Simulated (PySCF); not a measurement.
**Run report: AlHOF2, frequency calculation**

- system: AlHOF2
- method: RKS PBE0-D4/def2-TZVP, density fitting (PySCF 2.14.0)

The geometry comes from this level: PBE0-D4/def2-TZVP.

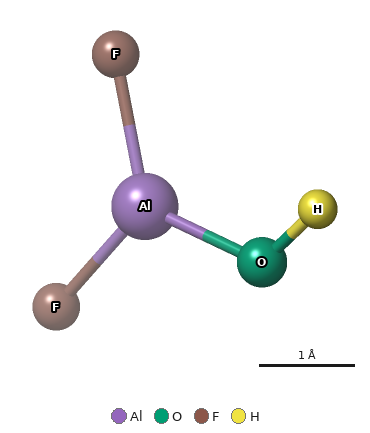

**Figure 1.** The structure as given in the input (ball-and-stick view, seen at an oblique angle). Sticks mark near contacts. Bond lengths as drawn: Al–F 1.63 to 1.64 Å, Al–O 1.67 Å and H–O 0.96 Å.

### The input
```python
import json, numpy as np
from pyscf import gto, scf, dft, mp, cc
EV, BOHR = 27.211386245988, 0.529177210903
mol = gto.M(atom="""
Al -0.011774 0.784035 -0.461748
O 1.473906 0.794940 -1.234160
F -1.394355 0.357100 -1.228832
F -0.092154 1.213001 1.111785
H 1.595659 0.552138 -2.150152
""", basis="def2-tzvp", charge=0, spin=0, max_memory=8670, verbose=0)
def mean_field(mol, dm=None):
    mf = dft.RKS(mol, xc="pbe0").density_fit()
    mf.conv_tol = 1e-9; mf.grids.level = 4
    mf.kernel(dm0=dm)
    if not mf.converged: mf = mf.newton().run(mf.mo_coeff, mf.mo_occ)
    assert mf.converged
    return mf
def d4(mol):
    from pyscf.dispersion.dftd4 import DFTD4Dispersion
    real = gto.M(atom=[(mol.atom_pure_symbol(i), mol.atom_coord(i)) for i in range(5)], unit='B', charge=mol.charge, spin=None, basis='def2-svp', verbose=0)
    r = DFTD4Dispersion(real, xc="pbe0", atm=True).get_dispersion(grad=True); return r["energy"], r["gradient"]
def energy_and_gradient(mol, dm=None):
    mf = mean_field(mol, dm); e, g = d4(mol)
    return mf, (mf.e_tot + e) * EV, (mf.nuc_grad_method().kernel()[:5] + g) * EV / BOHR
out = {}
from pyscf.hessian import thermo
mf = mean_field(mol); n = mol.natm; h = mf.Hessian().kernel(); x0 = mol.atom_coords()
for i in range(n):
    for a in range(3):
        g = []
        for s in (1, -1):
            x = x0.copy(); x[i, a] += s * 0.005; g.append(d4(mol.set_geom_(x, unit='B', inplace=False))[1])
        h[i, :, a, :] += (g[0] - g[1]) / 0.01
for i in range(n): h[i, i] -= h[i].sum(0)  # translational sum rule: the analytic Hessian lacks the grid's response
w = thermo.harmonic_analysis(mol, h, imaginary_freq=False)['freq_wavenumber']; r = w[w > 0] * 1.239842e-4; T = [298.15, 498.15, 698.15, 898.15]
print("Vibrations: " + " ".join(f"{a:.2f}" for a in w) + f" cm⁻¹, zero-point energy {r.sum() / 2:.6f} eV")
A = [r.sum() / 2 + 8.617333e-5 * t * np.log(1 - np.exp(-r / 8.617333e-5 / t)).sum() for t in T]
out.update(energy=(mf.e_tot + d4(mol)[0]) * EV, converged=True, hessian=(h.transpose(0, 2, 1, 3).reshape(3 * n, -1) * EV / BOHR**2).round(5).tolist(), temperatures=T, free_energy=A)
out['s2'] = mf.spin_square()[0]; out['nelec'] = mol.nelec
print(f"Total energy {out['energy']:.6f} eV, <S^2> {out['s2']:.4f}")
json.dump(out, open("out.json", "w"), default=float)
```

Run on 4 threads of AMD EPYC, 180 GiB of memory available, shared host.

Launch command:
```bash
OMP_NUM_THREADS=4 python run.py
```

### Output
```
Vibrations: 230.45 247.89 293.91 351.29 627.46 704.15 941.23 973.47 3969.14 cm⁻¹, zero-point energy 0.516951 eV
Total energy -14092.892922 eV, <S^2> 0.0000
```

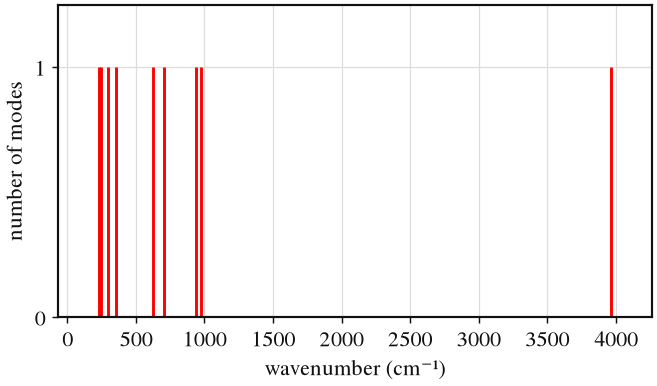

**Figure 2.** Harmonic vibrational wavenumbers from the force constants; neighbouring modes closer than 17 cm⁻¹ are counted in one stick. 9 modes from 230 to 3969 cm⁻¹, none imaginary.

### Key numbers

| quantity | value |
| --- | --- |
| outcome | converged |
| total energy | −14092.8929 eV |
| wall time | 2.6 min (CPU time 7.5 min) |
| peak memory | 1.8 GiB |
